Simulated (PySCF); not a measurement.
## Geometry relaxation of AlH₂OF₃

- system: AlH₂OF₃
- method: PBE0-D3(BJ)/def2-SVPD geometry optimisation, gas phase (PySCF 2.14.0)

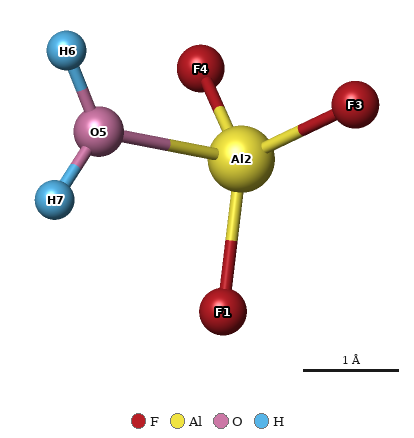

The input geometry (ball-and-stick view, seen at a tilt; atoms are numbered from 1 in the order of the input). Sticks mark near contacts.

Input:
```
{"job": {"xc": "PBE0", "basis": "def2-SVPD", "d3": "d3bj", "grid": 2, "kind": "geom", "shake": 0.01}, "charge": 0, "multiplicity": 1, "parts": [{"atoms": "0-3", "charge": 0, "multiplicity": 1}, {"atoms": "4-6", "charge": 0, "multiplicity": 1}]}
F     -0.513509     0.663596    -1.403182
Al     0.383675    -0.111745    -0.301910
F      1.642548     0.693243     0.358859
F     -0.266657    -1.277071     0.624774
O      1.294315    -1.204240    -1.562490
H      1.892678    -1.914407    -1.345249
H      1.228931    -1.052395    -2.498683
```

The first line tells a small driver script what to run in PySCF; the rest is the geometry in Å.

Command:
```bash
OMP_NUM_THREADS=1 python <driver script> task.json out
```

The program's output:
```
step   0  E = -617.83685909  max force = 0.025109
step   1  E = -617.84183857  max force = 0.002821
step   2  E = -617.84195998  max force = 0.001454
step   3  E = -617.84200074  max force = 0.000442
step   4  E = -617.84200726  max force = 0.000293
optimisation converged
```

Trajectory as extended XYZ (Å, eV, eV/Å), 5 frames, from step=0 to step=4:
```
7
Properties=species:S:1:pos:R:3:forces:R:3 step=0 energy=-16812.19727
F    -0.5135    0.6636   -1.4032   -1.1182   0.9391  -1.2912
Al    0.3837   -0.1118   -0.3019    0.6687  -0.2546   0.0570
F     1.6425    0.6932    0.3589    0.9678   0.7223   0.6115
F    -0.2667   -1.2771    0.6248   -0.7379  -1.1226   0.9764
O     1.2943   -1.2042   -1.5625   -0.0696  -0.0099   0.3032
H     1.8927   -1.9144   -1.3453    0.2836  -0.3236  -0.0086
H     1.2289   -1.0524   -2.4987    0.0055   0.0492  -0.6483
7
Properties=species:S:1:pos:R:3:forces:R:3 step=1 energy=-16812.33277
F    -0.5707    0.6791   -1.4324    0.0746  -0.0703   0.0743
Al    0.3546   -0.1089   -0.2703    0.1318  -0.1103   0.0017
F     1.6193    0.7412    0.4330   -0.1451  -0.0780  -0.0633
F    -0.3515   -1.2953    0.6829    0.0375   0.1269  -0.0815
O     1.2770   -1.2062   -1.5935   -0.0386   0.0621  -0.0492
H     1.9288   -1.9065   -1.4832   -0.0594   0.0780   0.0568
H     1.1273   -1.0160   -2.5276   -0.0009  -0.0084   0.0612
7
Properties=species:S:1:pos:R:3:forces:R:3 step=2 energy=-16812.33607
F    -0.5636    0.6732   -1.4339    0.0138  -0.0206   0.0166
Al    0.3570   -0.1146   -0.2718    0.0747  -0.0644  -0.0203
F     1.6136    0.7377    0.4339   -0.0508  -0.0321  -0.0115
F    -0.3538   -1.2953    0.6791    0.0072   0.0493  -0.0283
O     1.2754   -1.2006   -1.5941   -0.0335   0.0488  -0.0159
H     1.9273   -1.8971   -1.4755    0.0047   0.0080   0.0454
H     1.1290   -1.0159   -2.5287   -0.0161   0.0110   0.0140
7
Properties=species:S:1:pos:R:3:forces:R:3 step=3 energy=-16812.33718
F    -0.5583    0.6657   -1.4396   -0.0171   0.0178  -0.0201
Al    0.3585   -0.1201   -0.2754    0.0145  -0.0228  -0.0178
F     1.6076    0.7305    0.4391    0.0157   0.0087   0.0193
F    -0.3594   -1.2954    0.6722   -0.0191  -0.0137   0.0142
O     1.2766   -1.1948   -1.5934   -0.0045   0.0133   0.0104
H     1.9308   -1.8875   -1.4665    0.0138  -0.0006   0.0021
H     1.1291   -1.0109   -2.5276   -0.0032  -0.0028  -0.0082
7
Properties=species:S:1:pos:R:3:forces:R:3 step=4 energy=-16812.33736
F    -0.5572    0.6656   -1.4418   -0.0105   0.0114  -0.0145
Al    0.3573   -0.1225   -0.2766   -0.0033  -0.0018  -0.0091
F     1.6031    0.7279    0.4441    0.0149   0.0034   0.0150
F    -0.3649   -1.2975    0.6685   -0.0144  -0.0142   0.0080
O     1.2792   -1.1927   -1.5933    0.0039   0.0021   0.0078
H     1.9356   -1.8830   -1.4642    0.0118   0.0018  -0.0030
H     1.1319   -1.0105   -2.5279   -0.0024  -0.0027  -0.0043
```

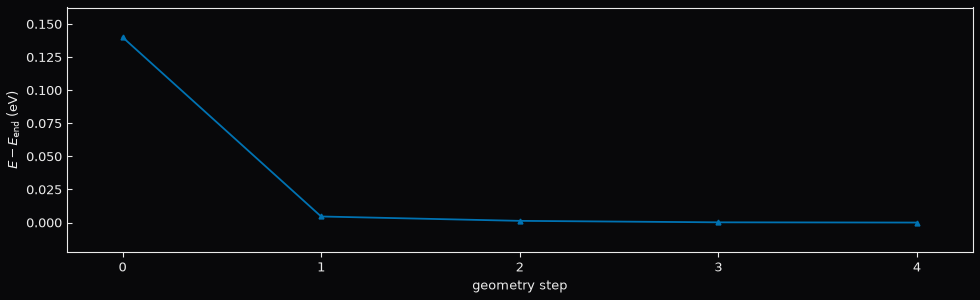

Progress of the relaxation, step by step (steps are counted from 0).

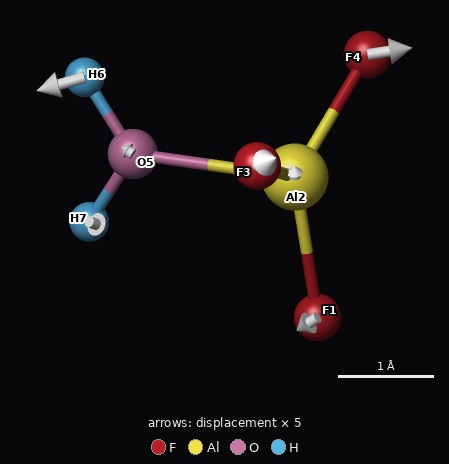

The starting structure with the displacements as white arrows, magnified 5 times (ball-and-stick view, seen at a tilt). The two geometries are laid on each other by the best rigid fit. H6 moves most after the best rigid fit: 0.11 Å. By element the largest moves are H 0.11 Å, F 0.10 Å, O 0.03 Å, Al 0.03 Å. Among the contacts that change: F1–Al2 1.618 → 1.678 Å, Al2–F4 1.625 → 1.672 Å, Al2–F3 1.634 → 1.672 Å, Al2–O5 1.900 → 1.931 Å. Among the angles that change: Al2–O5–H6 125.3° → 129.2°, Al2–O5–H7 121.9° → 118.9°, F4–Al2–O5 99.1° → 101.7°. After 4 geometry steps the energy has fallen by 0.140 eV. Largest force component: 1.3 eV/Å at the start, 0.015 eV/Å at the end. (Atoms are counted from 1 in the order of the input.)

Summary:

- outcome: converged
- total energy: −617.842007 hartree
- dipole moment: 5.97 D
- point group: C1
- hardware: 1 CPU thread, shared host
- wall time: 24 s
- peak memory: 0.59 GiB

Hardware: one thread of Intel Xeon Platinum 8488C. The machine was shared with other jobs.
